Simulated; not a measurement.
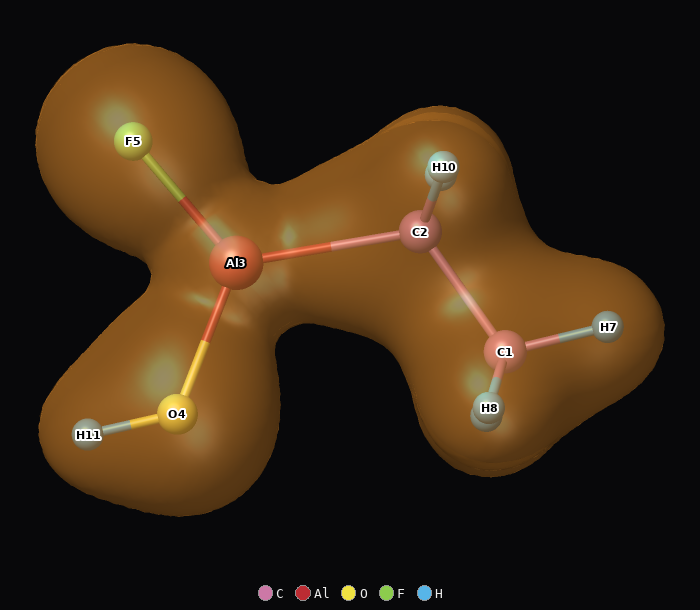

*C₂H₆AlFO. Isosurface of the total electron density at 0.2 e/Å³ (orange), seen at a tilt.*

Geometry: PBE0-D4/def2-TZVP.

These are results of RKS PBE0-D4/def2-TZVPP, not measurements.

Input

```
crystal:
  periodic: [false, false, false]
  atoms:
    - {symbol: C, position_ang: [-0.899708, 0.186682, -1.220807]}
    - {symbol: C, position_ang: [-0.558308, 0.711519, 0.173930]}
    - {symbol: Al, position_ang: [0.863775, -0.228360, 1.100572]}
    - {symbol: O, position_ang: [1.656495, -1.532424, 0.375190]}
    - {symbol: F, position_ang: [1.327646, 0.231512, 2.620375]}
    - {symbol: H, position_ang: [-1.218628, -0.857679, -1.192499]}
    - {symbol: H, position_ang: [-1.706414, 0.763481, -1.682270]}
    - {symbol: H, position_ang: [-0.038867, 0.232781, -1.891627]}
    - {symbol: H, position_ang: [-1.444207, 0.690935, 0.820586]}
    - {symbol: H, position_ang: [-0.278375, 1.771276, 0.128398]}
    - {symbol: H, position_ang: [2.362091, -2.026624, 0.788754]}
basis:
  gaussian: {orbitals: def2-TZVPP}
hamiltonian: {xc: pbe0, dispersion: d4}
output: {orbitals: {seedname: orbitals}}
```

Launched as:

```sh
dft run in.yaml --threads 4 --pin off --events-out ev --progress --plain --max-ram 10444MiB
```

> What does this surface tell about the bonding?

At this value the surface is in one piece. It bridges the sampled C–C (1.53 Å), Al–F (1.65 Å), Al–O (1.69 Å) and C–Al (1.94 Å) contacts, where the density stays above the isovalue. On the grid the lowest density along these lines, outside the cores, is 1.6 e/Å³ (C–C, 1.53 Å), 0.77 e/Å³ (Al–F, 1.65 Å), 0.8 e/Å³ (Al–O, 1.69 Å) and 0.65 e/Å³ (C–Al, 1.94 Å).

A run of the PBE0-D4/def2-TZVPP single point behind this (11 atoms in its input) took 2 s of wall time on 4 threads of Arm Neoverse V2. The host was shared, so the time is rough. The program was a development build.
